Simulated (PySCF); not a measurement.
Property calculation of CH2Se

- system: CH2Se, SMILES C=[Se]
- method: HF/aug-cc-pVDZ, RHF (PySCF 2.14.0)

The geometry comes from this level: PBE0-D4/def2-TZVP.

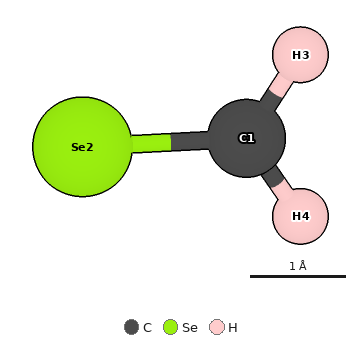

Figure 1. The input geometry (ball-and-stick view, seen at a tilt; atoms are numbered from 1 in the order of the input). Bond lengths as drawn: C–H 1.09 Å and C–Se 1.74 Å.

### Input (calc.py)
```python
# C=[Se]
import numpy
from pyscf import gto, scf, lo

molecule = gto.Mole()
molecule.atom = [
    ('C', (-0.129440, -0.027430, -0.068180)),
    ('Se', (1.384110, 0.293380, 0.729180)),
    ('H', (-0.586530, -1.013730, -0.053570)),
    ('H', (-0.668140, 0.747780, -0.607410)),
]
molecule.spin = 0
molecule.basis = 'aug-cc-pvdz'
molecule.verbose = 3
molecule.charge = 0
molecule.max_memory = 40
molecule.build()

mf = molecule.RHF()
mf.conv_tol = 1e-08
mf.direct_scf_tol = 1e-13
mf.max_cycle = 60
mf.kernel()

e_tot = mf.e_tot
print('Final energy', e_tot)
dip = mf.dip_moment()
pop, q = mf.mulliken_pop()
quad = mf.quad_moment()
occ = mf.mo_coeff[:, mf.mo_occ > 0]
iaos = lo.vec_lowdin(lo.iao.iao(molecule, occ), mf.get_ovlp())
c = iaos.T @ mf.get_ovlp() @ occ
pop_iao, q_iao = scf.hf.mulliken_pop(lo.iao.reference_mol(molecule), (c * mf.mo_occ[mf.mo_occ > 0]) @ c.T, numpy.eye(c.shape[0]), verbose=0)
print('IAO charges', numpy.round(q_iao, 4))
```

Command:
```bash
OMP_NUM_THREADS=1 python calc.py
```

### What the program printed
```
converged SCF energy = -2438.80760009342
Final energy -2438.807600093418
Dipole moment(X, Y, Z, Debye): -1.77405, -0.37604, -0.93461
 ** Mulliken pop  **
pop of  0 C 1s            2.00638
pop of  0 C 2s            0.68693
pop of  0 C 3s            0.55350
pop of  0 C 4s            0.00518
pop of  0 C 2px           0.64613
pop of  0 C 2py           0.72350
pop of  0 C 2pz           0.47858
pop of  0 C 3px           0.32820
pop of  0 C 3py           0.22566
pop of  0 C 3pz           0.36856
pop of  0 C 4px           0.01792
pop of  0 C 4py           0.00126
pop of  0 C 4pz           0.03059
pop of  0 C 3dxy          0.02094
pop of  0 C 3dyz          0.00691
pop of  0 C 3dz^2         0.00753
pop of  0 C 3dxz          0.00957
pop of  0 C 3dx2-y2       0.01223
pop of  0 C 4dxy         -0.00049
pop of  0 C 4dyz         -0.00166
pop of  0 C 4dz^2         0.01011
pop of  0 C 4dxz          0.00422
pop of  0 C 4dx2-y2      -0.00673
pop of  1 Se 1s           2.00001
pop of  1 Se 2s           2.00080
pop of  1 Se 3s           2.01664
pop of  1 Se 4s           0.98787
pop of  1 Se 5s           0.82537
pop of  1 Se 6s          -0.02143
pop of  1 Se 2px          1.99999
pop of  1 Se 2py          2.00000
pop of  1 Se 2pz          2.00000
pop of  1 Se 3px          2.00118
pop of  1 Se 3py          2.00019
pop of  1 Se 3pz          2.00079
pop of  1 Se 4px          0.60655
pop of  1 Se 4py          0.89003
pop of  1 Se 4pz          0.59258
pop of  1 Se 5px          0.23620
pop of  1 Se 5py          0.88215
pop of  1 Se 5pz          0.50184
pop of  1 Se 6px         -0.00735
pop of  1 Se 6py          0.05735
pop of  1 Se 6pz          0.01163
pop of  1 Se 3dxy         1.99389
pop of  1 Se 3dyz         1.99376
pop of  1 Se 3dz^2        1.99374
pop of  1 Se 3dxz         1.99386
pop of  1 Se 3dx2-y2      1.99383
pop of  1 Se 4dxy         0.01458
pop of  1 Se 4dyz         0.00932
pop of  1 Se 4dz^2        0.01755
pop of  1 Se 4dxz         0.02868
pop of  1 Se 4dx2-y2      0.02651
pop of  1 Se 5dxy        -0.01799
pop of  1 Se 5dyz        -0.00318
pop of  1 Se 5dz^2       -0.00074
pop of  1 Se 5dxz        -0.01567
pop of  1 Se 5dx2-y2     -0.01272
pop of  2 H 1s            0.75795
pop of  2 H 2s            0.36332
pop of  2 H 3s            0.00848
pop of  2 H 2px           0.00727
pop of  2 H 2py           0.02004
pop of  2 H 2pz           0.00424
pop of  2 H 3px          -0.01034
pop of  2 H 3py          -0.00879
pop of  2 H 3pz          -0.00857
pop of  3 H 1s            0.75795
pop of  3 H 2s            0.36333
pop of  3 H 3s            0.00848
pop of  3 H 2px           0.00851
pop of  3 H 2py           0.01435
pop of  3 H 2pz           0.00869
pop of  3 H 3px          -0.00755
pop of  3 H 3py          -0.02157
pop of  3 H 3pz           0.00142
 ** Mulliken atomic charges  **
charge of    0C =     -0.13501
charge of    1Se =      0.40221
charge of    2H =     -0.13359
charge of    3H =     -0.13361
Traceless quadrupole moment (Debye*A):

IAO charges [-0.3465  0.015   0.1657  0.1657]
```

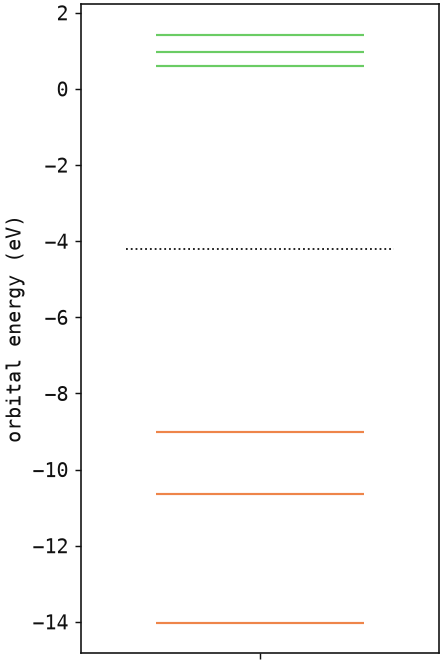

Figure 2. Orbital energies near the frontier; the dotted line parts filled from empty levels, and levels within 0.02 eV of each other stand side by side. Highest filled −9.02 eV, lowest empty 0.60 eV, 9.62 eV apart.

### Summary

```tsv
quantity	value
outcome	converged
total energy	−2438.807600 hartree
basis functions	77
HOMO	−9.02 eV
LUMO	0.60 eV
dipole moment	2.04 D
hardware	1 thread of Arm Neoverse V1, 24 GiB of memory available, shared host
wall time	6 s
peak memory	0.12 GiB
```
